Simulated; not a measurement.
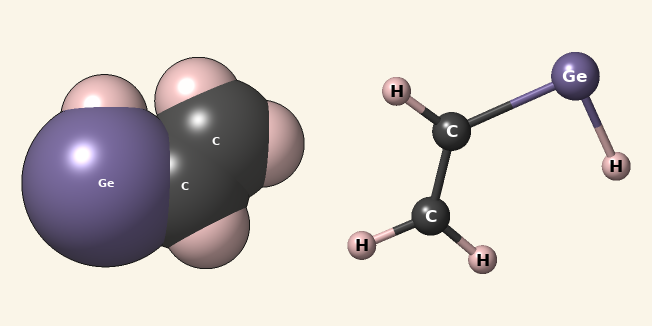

Both panels show the same species.

Describe the molecule.

It has 7 atoms: 2 carbon, 4 hydrogen and 1 germanium (C2H4Ge). The point group is Cs. All atoms lie on one plane. Coordination: 2 C trigonal planar; 1 Ge bent.

More results for the same structure follow; atom numbers are the same in all pictures, views and colours differ. The computed structure is the end point of a PBE0-D4/def2-TZVP optimisation. No frequency run is at hand to confirm it as a minimum.

**Geometry**

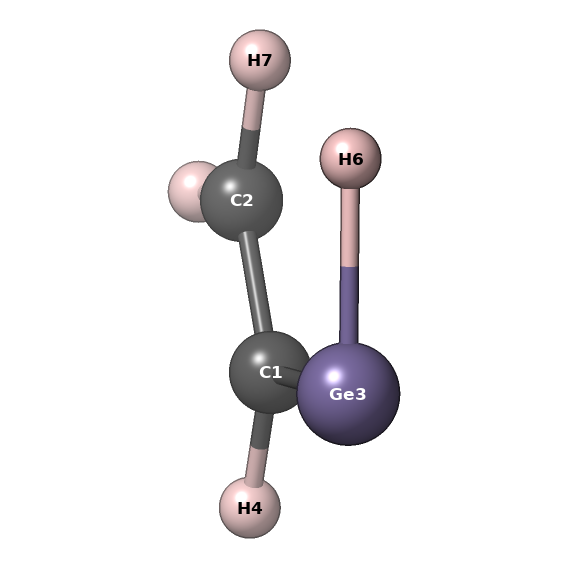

C1 lies behind Ge3. The molecule seen a little off the Ge3–C1 bond, Ge3 in front. Distant atoms are faded towards the background colour. No frequency run is at hand to confirm it as a minimum.

What is the torsion angle H6–Ge3–C1–C2? The sign is positive where the front bond must turn clockwise to cover the back bond.

0°, synperiplanar (eclipsed).

**Electronic properties**

No frequency run is at hand to confirm it as a minimum. Properties computed with RKS PBE0-D4/def2-TZVPP.

Computed properties:

- HOMO energy (Kohn–Sham orbital): −6.42 eV
- LUMO energy (Kohn–Sham orbital): −2.73 eV
- HOMO–LUMO gap: 3.69 eV
- dispersion correction: −10.4 kJ/mol

**Dipole moment**

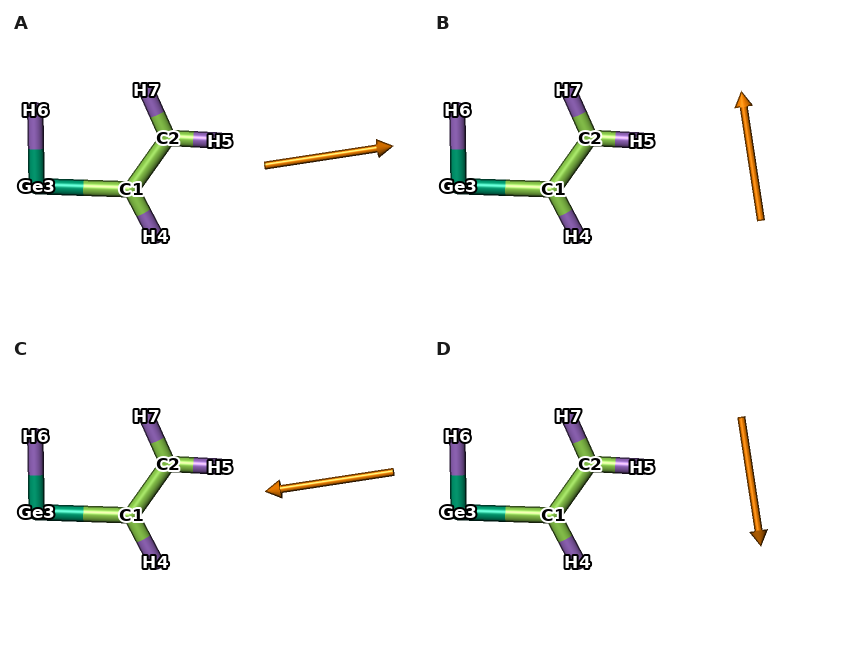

The same molecule four times, each with an arrow. No frequency run is at hand to confirm it as a minimum. Properties computed with RKS PBE0-D4/def2-TZVP.

Which arrow points along the dipole moment, from the negative to the positive end?

A. The dipole moment is 1.28 D; it points from the side of Ge3 to the side of H5 (the outermost atoms at the two ends).

**Charges**

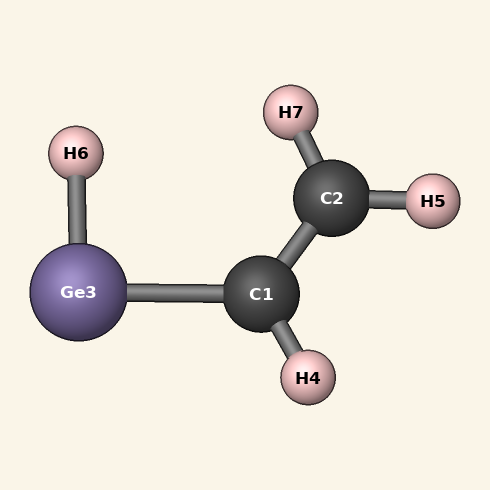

The questions are on Mulliken charges. No frequency run is at hand to confirm it as a minimum. Method: RKS PBE0-D4/def2-TZVP.

List the Mulliken charges.

| atom | value (e) |
| --- | --- |
| C1 | −0.27 |
| C2 | −0.19 |
| Ge3 | 0.12 |
| H4 | 0.12 |
| H5 | 0.13 |
| H6 | −0.05 |
| H7 | 0.14 |

Mulliken values depend strongly on the basis set and can even reverse the polarity of a bond.

Wall times with 7 atoms in the input: PBE0-D4/def2-TZVPP, 2.4 s; PBE0-D4/def2-TZVP, 17 s. They ran on 2 threads of Arm Neoverse V1. Launch command: `dft run in.yaml --threads 2 --pin off --events-out ev --progress --plain --max-ram 4352MiB`. The times give a sense of scale, and aren't a controlled comparison. The hosts were shared, and the program was a development build.
